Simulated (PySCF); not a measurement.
## Run report: C$_{5}$H$_{3}$F$_{3}$, geometry relaxation

System: C$_{5}$H$_{3}$F$_{3}$, SMILES FC1=CC(F)(F)C=C1.
Method: PBE0-D3(BJ)/def2-SVP geometry optimisation, gas phase (PySCF 2.14.0).

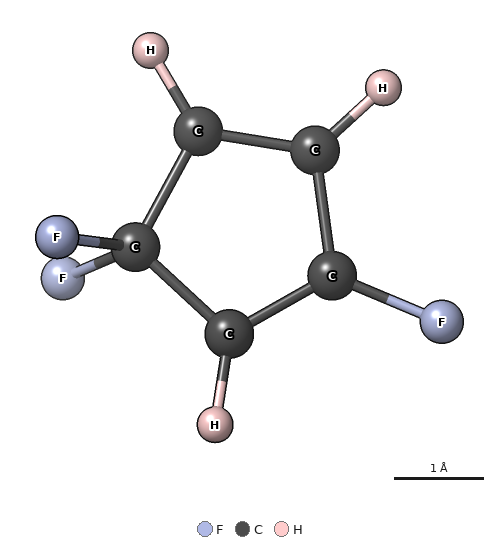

The input geometry (ball-and-stick view, seen at a tilt).

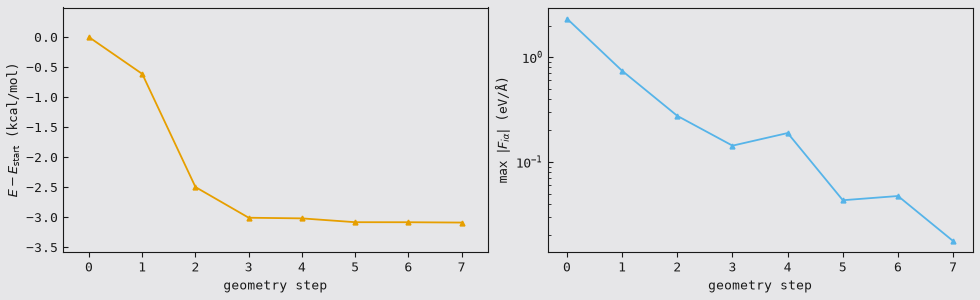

Progress of the relaxation, step by step (steps are counted from 0).

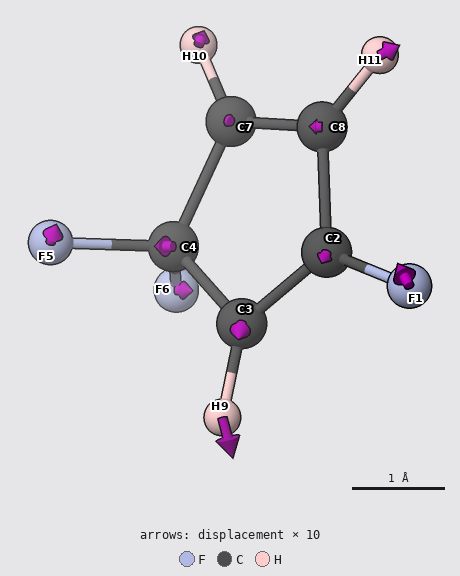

The starting structure with the displacements as pink arrows, magnified 10 times (ball-and-stick view, seen at a tilt). The two geometries are laid on each other by the best rigid fit. After 7 geometry steps the energy has fallen by 3.09 kcal/mol. The largest force component goes from 2.3 to 0.018 eV/Å. The largest move after the best rigid fit is that of H9, 0.048 Å. By element the largest moves are H 0.048 Å, F 0.037 Å, C 0.029 Å. Distances before and after: C3–C4 1.464 → 1.509 Å, F1–C2 1.353 → 1.316 Å, C8–H11 1.055 → 1.090 Å, C4–F6 1.380 → 1.354 Å. Among the angles that change: F5–C4–F6 102.7° → 106.3°. (Atoms are counted from 1 in the order of the input.)

The input that produced these results follows, with the program's output.

Input:
```
{"job": {"xc": "PBE0", "basis": "def2-SVP", "d3": "d3bj", "grid": 1, "shake": 0.01, "kind": "geom"}, "charge": 0, "multiplicity": 1}
F      2.627270    -0.104610    -0.139590
C      1.276990    -0.060090    -0.073100
C      0.449010    -1.107790     0.027700
C     -0.909360    -0.563490     0.080210
F     -1.594700    -0.928270     1.213840
F     -1.716500    -1.044020    -0.930210
C     -0.750880     0.937490    -0.014930
C      0.554330     1.215230    -0.109530
H      0.698000    -2.144380     0.105370
H     -1.599990     1.607320     0.002870
H      1.003940     2.166790    -0.178290
```

The first line tells a small driver script what to run in PySCF; the rest is the geometry in Å.

Command:
```bash
OMP_NUM_THREADS=1 python <driver script> task.json out
```

What the program printed:
```
step   0  E = -490.93402035  max force = 0.045435
step   1  E = -490.93499552  max force = 0.014431
step   2  E = -490.93799775  max force = 0.005361
step   3  E = -490.93881172  max force = 0.002787
step   4  E = -490.93882888  max force = 0.003677
step   5  E = -490.93893021  max force = 0.000841
step   6  E = -490.93893127  max force = 0.000923
step   7  E = -490.93893985  max force = 0.000343
optimisation converged
```

Trajectory as extended XYZ (Å, eV, eV/Å), 8 frames, from step=0 to step=7:
```
11
Properties=species:S:1:pos:R:3:forces:R:3 step=0 energy=-13358.99514
F     2.6273   -0.1046   -0.1396   -1.5966   0.1301   0.0752
C     1.2770   -0.0601   -0.0731    1.5547  -0.6972  -0.0920
C     0.4490   -1.1078    0.0277    1.1813   0.2271   0.0351
C    -0.9094   -0.5635    0.0802   -2.3364  -0.3978  -0.0084
F    -1.5947   -0.9283    1.2138    0.6202   0.3446  -0.2113
F    -1.7165   -1.0440   -0.9302    0.6667   0.3879   0.2007
C    -0.7509    0.9375   -0.0149    0.2116  -0.0180   0.0058
C     0.5543    1.2152   -0.1095   -0.9217  -0.7353   0.1426
H     0.6980   -2.1444    0.1054    0.1397  -0.6957  -0.0050
H    -1.6000    1.6073    0.0029   -0.1889   0.2138  -0.0156
H     1.0039    2.1668   -0.1783    0.6696   1.2406  -0.1270
11
Properties=species:S:1:pos:R:3:forces:R:3 step=1 energy=-13359.02167
F     2.2231   -0.1007   -1.3091    0.7172  -0.0625   0.2106
C     1.1647   -0.0805   -0.5400   -0.4804   0.2995  -0.5342
C     0.5221   -1.1100    0.0048   -0.4034  -0.1498   0.1545
C    -0.8107   -0.5615    0.4888    0.7421   0.1017   0.2298
F    -0.9320   -0.6921    1.8291   -0.2976  -0.1928   0.2531
F    -1.8461   -1.2108   -0.0764   -0.0777   0.0643   0.0054
C    -0.7644    0.9222    0.1578   -0.1513   0.0018  -0.1345
C     0.4224    1.1955   -0.3879    0.0031   0.0603   0.0332
H     0.8014   -2.1586    0.0776   -0.0208  -0.0034  -0.1668
H    -1.5871    1.5999    0.3926    0.0881  -0.0187   0.0791
H     0.8419    2.1700   -0.6522   -0.1192  -0.1003  -0.1302
11
Properties=species:S:1:pos:R:3:forces:R:3 step=2 energy=-13359.10337
F     2.3002   -0.0988   -1.2189    0.0685  -0.0016   0.2208
C     1.1639   -0.0766   -0.5537   -0.2096  -0.0069  -0.2757
C     0.5042   -1.1108   -0.0247   -0.0398   0.0278   0.1715
C    -0.8035   -0.5598    0.5053    0.2749   0.0471   0.0564
F    -0.9292   -0.7179    1.8482    0.0335  -0.0115  -0.0995
F    -1.8598   -1.1854   -0.0490   -0.1663  -0.0389  -0.1017
C    -0.7641    0.9216    0.1600    0.0052   0.0125   0.0365
C     0.4068    1.1942   -0.4220    0.0771  -0.0188   0.1618
H     0.7824   -2.1606    0.0280    0.0163  -0.0030  -0.0575
H    -1.5770    1.6007    0.4162    0.0299   0.0159   0.0483
H     0.8115    2.1669   -0.7044   -0.0896  -0.0227  -0.1610
11
Properties=species:S:1:pos:R:3:forces:R:3 step=3 energy=-13359.12552
F     2.3320   -0.1031   -1.1443   -0.0227   0.0988   0.0183
C     1.1535   -0.0751   -0.5573    0.1017  -0.1433  -0.1120
C     0.4995   -1.1140   -0.0316   -0.1042   0.1185   0.0264
C    -0.7985   -0.5592    0.5024   -0.0097  -0.0411   0.1031
F    -0.9186   -0.7422    1.8409   -0.0018  -0.0239  -0.0180
F    -1.8712   -1.1612   -0.0598   -0.0276   0.0295  -0.0369
C    -0.7556    0.9272    0.1807   -0.0344  -0.0251  -0.0416
C     0.3956    1.1949   -0.4392    0.1051  -0.0274   0.1061
H     0.7837   -2.1628    0.0103    0.0213   0.0194   0.0154
H    -1.5579    1.6091    0.4604   -0.0094  -0.0044  -0.0020
H     0.7727    2.1598   -0.7776   -0.0183  -0.0009  -0.0589
11
Properties=species:S:1:pos:R:3:forces:R:3 step=4 energy=-13359.12599
F     2.3428   -0.0799   -1.1402   -0.0826  -0.1127   0.0305
C     1.1592   -0.0815   -0.5641   -0.0919   0.1483   0.0829
C     0.4957   -1.1100   -0.0295    0.1349  -0.1891  -0.0990
C    -0.8018   -0.5605    0.5067   -0.0263   0.0893   0.0422
F    -0.9245   -0.7554    1.8426   -0.0009  -0.0369  -0.0475
F    -1.8788   -1.1487   -0.0658    0.0513   0.0089   0.0086
C    -0.7514    0.9256    0.1890    0.0320  -0.0099  -0.0343
C     0.4002    1.1855   -0.4354   -0.0290   0.1062   0.0021
H     0.7806   -2.1582    0.0145    0.0111  -0.0174   0.0366
H    -1.5514    1.6109    0.4673   -0.0063  -0.0016  -0.0169
H     0.7649    2.1457   -0.8001    0.0077   0.0149  -0.0052
11
Properties=species:S:1:pos:R:3:forces:R:3 step=5 energy=-13359.12874
F     2.3334   -0.0930   -1.1445    0.0011  -0.0080  -0.0073
C     1.1542   -0.0781   -0.5616    0.0234   0.0039   0.0368
C     0.4978   -1.1120   -0.0285    0.0112  -0.0146  -0.0432
C    -0.7995   -0.5598    0.5075    0.0135   0.0059   0.0311
F    -0.9253   -0.7588    1.8423   -0.0021   0.0053  -0.0353
F    -1.8742   -1.1477   -0.0676   -0.0075   0.0030  -0.0135
C    -0.7503    0.9264    0.1879   -0.0108   0.0395   0.0212
C     0.4016    1.1935   -0.4325   -0.0286  -0.0343  -0.0035
H     0.7855   -2.1595    0.0170    0.0099   0.0029   0.0198
H    -1.5544    1.6085    0.4623   -0.0087   0.0008  -0.0062
H     0.7666    2.1539   -0.7973   -0.0015  -0.0043   0.0002
11
Properties=species:S:1:pos:R:3:forces:R:3 step=6 energy=-13359.12877
F     2.3324   -0.0947   -1.1473    0.0062   0.0151   0.0052
C     1.1555   -0.0783   -0.5597   -0.0036  -0.0091  -0.0029
C     0.4994   -1.1131   -0.0288   -0.0245   0.0238  -0.0097
C    -0.7981   -0.5584    0.5070   -0.0223  -0.0074   0.0474
F    -0.9257   -0.7609    1.8404   -0.0010  -0.0014  -0.0015
F    -1.8728   -1.1441   -0.0705   -0.0152  -0.0112  -0.0230
C    -0.7517    0.9291    0.1908    0.0409  -0.0453  -0.0037
C     0.4000    1.1917   -0.4316    0.0135   0.0356  -0.0163
H     0.7882   -2.1602    0.0196    0.0017   0.0043   0.0146
H    -1.5568    1.6109    0.4634    0.0008  -0.0066  -0.0070
H     0.7650    2.1513   -0.7982    0.0035   0.0024  -0.0032
11
Properties=species:S:1:pos:R:3:forces:R:3 step=7 energy=-13359.12900
F     2.3323   -0.0941   -1.1476    0.0064   0.0052   0.0083
C     1.1555   -0.0780   -0.5598   -0.0046  -0.0054  -0.0080
C     0.4987   -1.1124   -0.0287   -0.0087   0.0011  -0.0090
C    -0.7990   -0.5591    0.5078    0.0082   0.0029   0.0176
F    -0.9267   -0.7631    1.8407   -0.0071   0.0002  -0.0062
F    -1.8741   -1.1429   -0.0717   -0.0002  -0.0031  -0.0080
C    -0.7498    0.9280    0.1917    0.0026  -0.0014   0.0008
C     0.4006    1.1926   -0.4323    0.0015   0.0000  -0.0015
H     0.7883   -2.1591    0.0215    0.0042   0.0017   0.0104
H    -1.5553    1.6095    0.4637   -0.0026  -0.0011  -0.0052
H     0.7647    2.1521   -0.8003    0.0003  -0.0001   0.0008
```

Results in brief:

```csv
quantity,value
outcome,converged
total energy,−490.938940 hartree
dipole moment,1.66 D
point group,Cs
hardware,"1 CPU thread, shared host"
wall time,75 s
peak memory,0.5 GiB
```
